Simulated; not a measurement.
## Hf$_{4}$S$_{9}$: single-point calculation (part 1 of 2)

The run: single-point calculation of Hf$_{4}$S$_{9}$ (slab, 13 atoms in the cell). Method and program: DFT, PBE, dispersion d3bj, plane waves, PAW, PAW set soft_1, spin-polarised.

Figures and captions count atoms from 1; the log counts them from 0 in places.

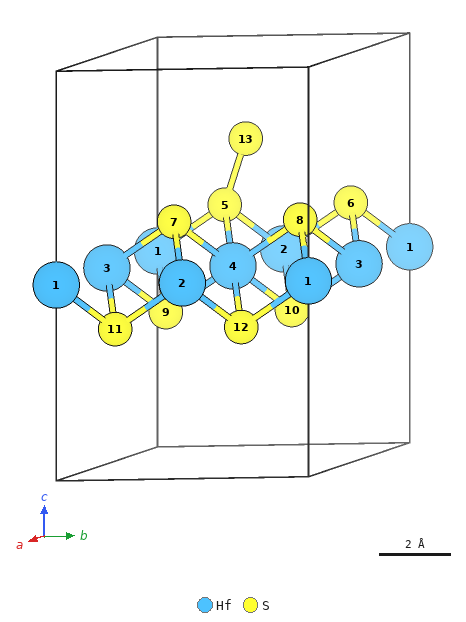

**Figure 1.** The structure as given in the input (ball-and-stick view of the cell of the calculation, with the vacuum cut short, seen slightly off an axis; atoms are numbered from 1 in the order of the input). An atom can appear more than once, as a periodic image. Near neighbours in the periodic cell (some may lie outside the picture): Hf has 6 S at 2.55 Å; S has 3 Hf at 2.55 Å and 1 S at 1.99 Å; S has 3 Hf at 2.55 Å; S has 1 S at 1.99 Å.

Results in brief:

- outcome: converged
- electrons treated: 158
- free energy: −71027.3875 eV
- Fermi energy: −0.839 eV
- gap on the k-point mesh: 0.29 eV
- net moment of the cell: 0.00 μB
- integrated absolute moment: 0.00 μB
- largest force (length of the vector): 0.979 eV/Å
- hardware: 4 threads of Arm Neoverse V1, 24 GiB of memory available, shared host
- wall time: 78 s (CPU time 5.1 min)
- peak memory: 2.4 GiB

Remarks:

Settings chosen away from the usual ones: kpoints.mp_grid.grid set to [4, 4, 1] (from [6, 6, 1]). These settings are looser than, or depart from, a standard set-up, so the numbers are not reference values for this system. The program warns: some starting moments were not kept; the state was not tested for a lower one. So coarse a mesh can miss the band edges, so the true gap of this method can be much smaller, or zero. Spin–orbit coupling is left out, which matters for Hf.

Input:
```yaml
crystal:
  lattice:
    - [7.2368779039, 0.0, 0.0]
    - [-3.6184389519, 6.2673201089, 0.0]
    - [0.0, 0.0, 18.41109094]
  atoms:
    - { symbol: Hf, position: [0.0, 0.0, 0.296318425] }
    - { symbol: Hf, position: [0.0, 0.5, 0.296318425] }
    - { symbol: Hf, position: [0.5, 0.0, 0.296318425] }
    - { symbol: Hf, position: [0.5, 0.5, 0.296318425] }
    - { symbol: S, position: [0.1666666667, 0.3333333333, 0.3753765034] }
    - { symbol: S, position: [0.1666666667, 0.8333333333, 0.3753765034] }
    - { symbol: S, position: [0.6666666667, 0.3333333333, 0.3753765034] }
    - { symbol: S, position: [0.6666666667, 0.8333333333, 0.3753765034] }
    - { symbol: S, position: [0.3333333333, 0.1666666667, 0.2172603467] }
    - { symbol: S, position: [0.3333333333, 0.6666666667, 0.2172603467] }
    - { symbol: S, position: [0.8333333333, 0.1666666667, 0.2172603467] }
    - { symbol: S, position: [0.8333333333, 0.6666666667, 0.2172603467] }
    - { symbol: S, position: [0.1666666667, 0.4166666667, 0.4784154191], spin: 2.0 }
basis:
  ecutwfc: 420
kpoints:
  mp_grid: { grid: [4, 4, 1] }
hamiltonian:
  xc: pbe
  pseudopotentials: { kind: paw, paw: { folder: soft_1 } }
  dispersion: d3bj
scf:
  occupations: { method: gaussian, width: 0.05 }
output:
  forces: true
  eigenvalues: true
magnetization:
  spin_polarized: true
efield:
  axis: 3
  dipole_correction: true
  ramp_width: 0.04
```

Launch command:
```bash
dft run input.yaml --threads 4 --pin off --max-ram 12288MiB --backend cpu --events-out ev --progress --plain --runs-dir out
```

What the program printed:
```
Engine: dft, aarch64-unknown-linux-gnu
Pseudopotentials: kind: paw
Pseudopotential: Hf, paw, valence charge 26, recommended cutoff 420 eV (normal), [file]
Pseudopotential: S, paw, valence charge 6, recommended cutoff 420 eV (normal), [file]
Functional definition: PBE
  parameter kappa = 0.804
  parameter beta = 0.06672455060314922
  exchange = pbe_x(kappa = kappa, mu = beta*pi^2/3)
  correlation = pbe_c(beta = beta)
Crystal: 13 atoms, lattice volume = 835.050 Å³
Basis set: ecut = 420 eV, 16249 PW (Γ), exchange–correlation on 100×100×250 points (8 copies of the dense FFT grid, shifted against one another)
Bands: 96, of which v1, the nominal top of the filled ones, is band 79 counted from 1 (78 counted from 0)
Symmetry: 1 space group operations
k-points: 10 of 16 (time reversal used)
Non-local potential: Hf, projectors of the file, l = 0: 3, l = 1: 2, l = 2: 2, l = 3: 3
Non-local potential: S, projectors of the file, l = 0: 2, l = 1: 2, l = 2: 1
PAW form: soft (Blöchl's): semilocal exchange-correlation on the pseudo side does not see the compensation charge
PAW one-centre angular grid: Hf, 590 points (default); XC on 64 Gauss nodes
PAW one-centre angular grid: S, 110 points (default); XC on 64 Gauss nodes
Initial density: superposition of atomic densities (neutral atoms: chi_scale 0, normalization atom)
Starting moments: Σ|m| = 2 μB on 1 of 13 sites
Initial wavefunctions: pseudopotential atomic-orbital guess
Functional: x = pbe(κ = 0.804, μ = 0.2195149727645171), c = pbe(β = 0.06672455060314922)
SCF iter   1: F=—  HF=-71030.256801 eV  |F-HF|=—  |Δ(HF+E_count)|=         —  Δρ=1.74e-2 (↑1.68e-2 ↓1.74e-2)  dr2=1.18e1  dr2_m=4.92e-1  M=0.096 μB ∫|m|=0.436 μB  β_m=0.32  ethr=3.10e-3  p=0.000 e·Å  D=5.86e-8 V/Å  ΔV_dip=-0.00 eV  dr2_dipole=3.14e-3  V_vac-E_F(+/−)=6.01/6.01 eV  ⟨swp⟩=8.0  Hψ=8988  notcnv=0  defer=17
Mixer restart at iter 1: flushing history
efield: sawtooth ramp at fractional position 0.8278 (placed from the atoms, in the widest stretch of the axis that holds none; the zero of the levels goes with the place), width 0.0400; the density the first Hamiltonian is built on has a dipole p = 0.000 e·Å; the dipole correction subtracts the counter field D = 5.86e-8 V/Å, which shifts the + side's vacuum level by -0.00 eV against the − side's; the planar-averaged density in the ramp window peaks in size at 3.2e-6 e/Å³
preconditioner: auto → Resta (q_TF=auto, 2.067 Å⁻¹)  ε∞=2.6  [insulator: Δε(μ)=0.103 eV  Ē_g=11.379 eV  σ=0.050 eV  W_gap=0.75  n_scr=138 (ndim 8)  ℏωp=14.4 eV  f_vac=0.628  D(μ)=3.15/eV (n_scr^D=4)  ε∞_Penn≈2.6  vacuum switching on, ρ_ref=9.4e-3 e/Å³]
spin=Collinear: Resta preconditioning applied to the charge; magnetization (m = ρ↑ − ρ↓) channel mixes plain (no charge-response kernel on spin).
SCF iter   2: F=—  HF=-71027.914281 eV  |F-HF|=—  |Δ(HF+E_count)|=    2.34e0  Δρ=1.10e-2 (↑1.03e-2 ↓1.10e-2)  dr2=3.12e0  dr2_m=2.79e-1  M=0.017 μB ∫|m|=0.310 μB  β_m=0.30  ethr=3.10e-3  p=0.027 e·Å  D=5.77e-3 V/Å  ΔV_dip=-0.11 eV  dr2_dipole=1.11e-2  V_vac-E_F(+/−)=6.06/6.16 eV  ⟨swp⟩=3.0  Hψ=3009  notcnv=0  defer=199  κ⁻¹=1.0e0(r=1)
density mixer auto → broyden: gapped, with many states about μ (density of states about μ 0.43 of a free-electron gas's, 138 screened modes)
SCF iter   3: F=—  HF=-71027.358810 eV  |F-HF|=—  |Δ(HF+E_count)|=   5.55e-1  Δρ=5.57e-3 (↑4.97e-3 ↓5.57e-3)  dr2=4.59e-1  dr2_m=8.25e-2  M=0.001 μB ∫|m|=0.178 μB  β_m=0.32  ethr=1.98e-3  p=-0.042 e·Å  D=-9.14e-3 V/Å  ΔV_dip=0.17 eV  dr2_dipole=1.57e-3  V_vac-E_F(+/−)=6.09/5.92 eV  ⟨swp⟩=3.0  Hψ=3438  notcnv=0  defer=199  κ⁻¹=5.0e-2(r=2)
SCF iter   4: F=—  HF=-71027.376751 eV  |F-HF|=—  |Δ(HF+E_count)|=   1.79e-2  Δρ=2.61e-3 (↑2.21e-3 ↓2.61e-3)  dr2=9.08e-2  dr2_m=1.63e-2  M=0.000 μB ∫|m|=0.088 μB  β_m=0.31  ethr=2.91e-4  p=-0.086 e·Å  D=-1.86e-2 V/Å  ΔV_dip=0.34 eV  dr2_dipole=4.57e-3  V_vac-E_F(+/−)=6.07/5.72 eV  ⟨swp⟩=2.4  Hψ=3342  notcnv=0  defer=222  κ⁻¹=1.4e-2(r=3)
SCF iter   5: F=—  HF=-71027.387442 eV  |F-HF|=—  |Δ(HF+E_count)|=   1.07e-2  Δρ=1.30e-3 (↑1.27e-3 ↓1.30e-3)  dr2=2.72e-2  dr2_m=3.77e-3  M=0.000 μB ∫|m|=0.053 μB  β_m=0.40  ethr=5.75e-5  p=-0.129 e·Å  D=-2.79e-2 V/Å  ΔV_dip=0.51 eV  dr2_dipole=1.08e-5  V_vac-E_F(+/−)=6.15/5.63 eV  ⟨swp⟩=2.0  Hψ=2621  notcnv=0  defer=222  κ⁻¹=3.7e-3(r=4)
SCF iter   6: F=—  HF=-71027.385210 eV  |F-HF|=—  |Δ(HF+E_count)|=   2.23e-3  Δρ=4.23e-4 (↑4.23e-4 ↓3.17e-4)  dr2=3.59e-3  dr2_m=1.35e-4  M=-0.000 μB ∫|m|=0.018 μB  β_m=0.30  ethr=1.72e-5  p=-0.149 e·Å  D=-3.23e-2 V/Å  ΔV_dip=0.60 eV  dr2_dipole=6.14e-6  V_vac-E_F(+/−)=6.19/5.60 eV  ⟨swp⟩=2.5  Hψ=2872  notcnv=0  defer=222  κ⁻¹=1.5e-4(r=5)
SCF iter   7: F=—  HF=-71027.387244 eV  |F-HF|=—  |Δ(HF+E_count)|=   2.03e-3  Δρ=1.22e-4 (↑1.22e-4 ↓1.16e-4)  dr2=5.40e-4  dr2_m=1.27e-5  M=-0.000 μB ∫|m|=0.006 μB  β_m=0.31  ethr=2.27e-6  p=-0.147 e·Å  D=-3.19e-2 V/Å  ΔV_dip=0.59 eV  dr2_dipole=3.55e-6  V_vac-E_F(+/−)=6.17/5.58 eV  ⟨swp⟩=2.2  Hψ=3190  notcnv=0  defer=222  κ⁻¹=3.6e-5(r=6)
SCF iter   8: F=—  HF=-71027.387363 eV  |F-HF|=—  |Δ(HF+E_count)|=   1.19e-4  Δρ=6.27e-5 (↑6.27e-5 ↓6.04e-5)  dr2=7.06e-5  dr2_m=8.19e-6  M=-0.000 μB ∫|m|=0.004 μB  β_m=0.39  ethr=3.42e-7  p=-0.147 e·Å  D=-3.19e-2 V/Å  ΔV_dip=0.59 eV  dr2_dipole=7.50e-7  V_vac-E_F(+/−)=6.16/5.58 eV  ⟨swp⟩=2.0  Hψ=3168  notcnv=0  defer=222  κ⁻¹=3.3e-6(r=7)
SCF iter   9: F=—  HF=-71027.387456 eV  |F-HF|=—  |Δ(HF+E_count)|=   9.32e-5  Δρ=2.33e-5 (↑2.33e-5 ↓2.03e-5)  dr2=1.21e-5  dr2_m=6.89e-7  M=-0.000 μB ∫|m|=0.001 μB  β_m=0.30  ethr=4.47e-8  p=-0.146 e·Å  D=-3.16e-2 V/Å  ΔV_dip=0.58 eV  dr2_dipole=3.41e-7  V_vac-E_F(+/−)=6.15/5.57 eV  ⟨swp⟩=2.9  Hψ=3533  notcnv=0  defer=222  κ⁻¹=4.3e-7(r=8)
SCF iter  10: F=—  HF=-71027.387463 eV  |F-HF|=—  |Δ(HF+E_count)|=   6.49e-6  Δρ=1.11e-5 (↑1.07e-5 ↓1.11e-5)  dr2=2.96e-6  dr2_m=2.19e-7  M=0.000 μB ∫|m|=0.001 μB  β_m=0.50  ethr=7.65e-9  p=-0.146 e·Å  D=-3.17e-2 V/Å  ΔV_dip=0.58 eV  dr2_dipole=4.78e-8  V_vac-E_F(+/−)=6.16/5.57 eV  ⟨swp⟩=2.0  Hψ=3181  notcnv=0  defer=222  κ⁻¹=3.0e-7(r=8)
SCF iter  11: F=—  HF=-71027.387463 eV  |F-HF|=—  |Δ(HF+E_count)|=   4.21e-7  Δρ=4.28e-6 (↑4.26e-6 ↓4.28e-6)  dr2=5.29e-7  dr2_m=9.16e-9  M=0.000 μB ∫|m|=0.000 μB  β_m=0.30  ethr=1.87e-9  p=-0.146 e·Å  D=-3.16e-2 V/Å  ΔV_dip=0.58 eV  dr2_dipole=5.02e-8  V_vac-E_F(+/−)=6.15/5.57 eV  ⟨swp⟩=2.0  Hψ=3488  notcnv=0  defer=222  κ⁻¹=7.6e-7(r=8)
SCF iter  12: F=—  HF=-71027.387463 eV  |F-HF|=—  |Δ(HF+E_count)|=   2.18e-7  Δρ=1.34e-6 (↑1.34e-6 ↓1.28e-6)  dr2=4.17e-8  dr2_m=2.65e-9  M=0.000 μB ∫|m|=0.000 μB  β_m=0.30  ethr=3.35e-10  p=-0.146 e·Å  D=-3.17e-2 V/Å  ΔV_dip=0.58 eV  dr2_dipole=1.31e-9  V_vac-E_F(+/−)=6.15/5.57 eV  ⟨swp⟩=2.4  Hψ=3515  notcnv=0  defer=222  κ⁻¹=2.0e-6(r=8)
SCF iter  13: F=—  HF=-71027.387463 eV  |F-HF|=—  |Δ(HF+E_count)|=   2.21e-8  Δρ=7.73e-7 (↑6.96e-7 ↓7.73e-7)  dr2=1.12e-8  dr2_m=8.86e-10  M=0.000 μB ∫|m|=0.000 μB  β_m=0.30  ethr=2.64e-11  p=-0.146 e·Å  D=-3.17e-2 V/Å  ΔV_dip=0.58 eV  dr2_dipole=1.87e-9  V_vac-E_F(+/−)=6.15/5.57 eV  ⟨swp⟩=2.4  Hψ=3213  notcnv=0  defer=222  κ⁻¹=4.2e-7(r=8)
SCF iter  14: F=—  HF=-71027.387463 eV  |F-HF|=—  |Δ(HF+E_count)|=   2.06e-8  Δρ=6.79e-7 (↑4.83e-7 ↓6.79e-7)  dr2=2.76e-8  dr2_m=5.54e-10  M=0.000 μB ∫|m|=0.000 μB  β_m=0.30  ethr=7.11e-12  p=-0.146 e·Å  D=-3.17e-2 V/Å  ΔV_dip=0.58 eV  dr2_dipole=6.47e-9  V_vac-E_F(+/−)=6.15/5.57 eV  ⟨swp⟩=13.8  Hψ=10262  notcnv=0  κ⁻¹=2.8e-7(r=8)
SCF iter  15: F=—  HF=-71027.387463 eV  |F-HF|=—  |Δ(HF+E_count)|=   1.05e-9  Δρ=1.88e-7 (↑1.88e-7 ↓1.87e-7)  dr2=2.76e-10  dr2_m=1.73e-10  M=0.000 μB ∫|m|=0.000 μB  β_m=0.30  ethr=7.11e-12  p=-0.146 e·Å  D=-3.17e-2 V/Å  ΔV_dip=0.58 eV  dr2_dipole=1.98e-12  V_vac-E_F(+/−)=6.15/5.57 eV  ⟨swp⟩=4.0  Hψ=5403  notcnv=0  κ⁻¹=2.5e-7(r=8)
SCF iter  16: F=-71027.387463 eV  HF=-71027.387463 eV  |F-HF|=4.37e-11  |Δ(HF+E_count)|=  4.95e-10  Δρ=1.19e-7 (↑1.19e-7 ↓8.93e-8)  dr2=1.88e-10  dr2_m=6.43e-11  M=0.000 μB ∫|m|=0.000 μB  ethr=1.00e-12  p=-0.146 e·Å  D=-3.17e-2 V/Å  ΔV_dip=0.58 eV  dr2_dipole=3.78e-11  V_vac-E_F(+/−)=6.15/5.57 eV  ⟨swp⟩=2.0  Hψ=3580  notcnv=0
SCF 1 converged in 16 iterations: F = -71027.387463 eV  dr2 = 1.88e-10
  greatest PAW one-centre occupation: 0.999 electrons in one spin orbital (limit 2), on the Hf atom at site 2 (counted from 0), in its partial waves of l = 0
```

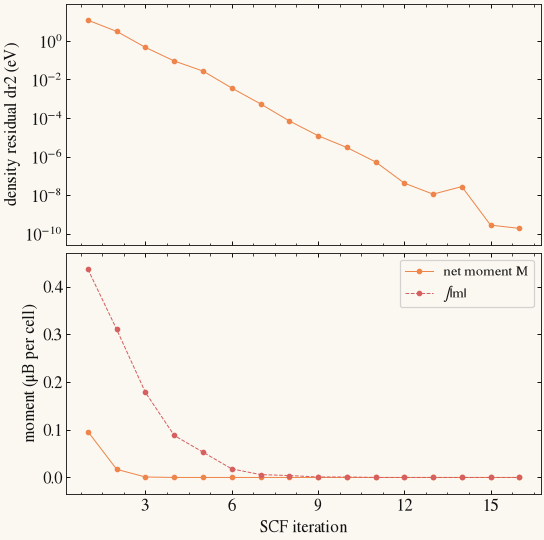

**Figure 2.** Convergence of the self-consistent field: density residual dr2 and magnetic moment against the SCF iteration. The residual comes down, with one marked jump up, by a factor of about 2.5, at step 14. The net moment stays at 0.0 μB per cell, and ∫|m| falls to zero.
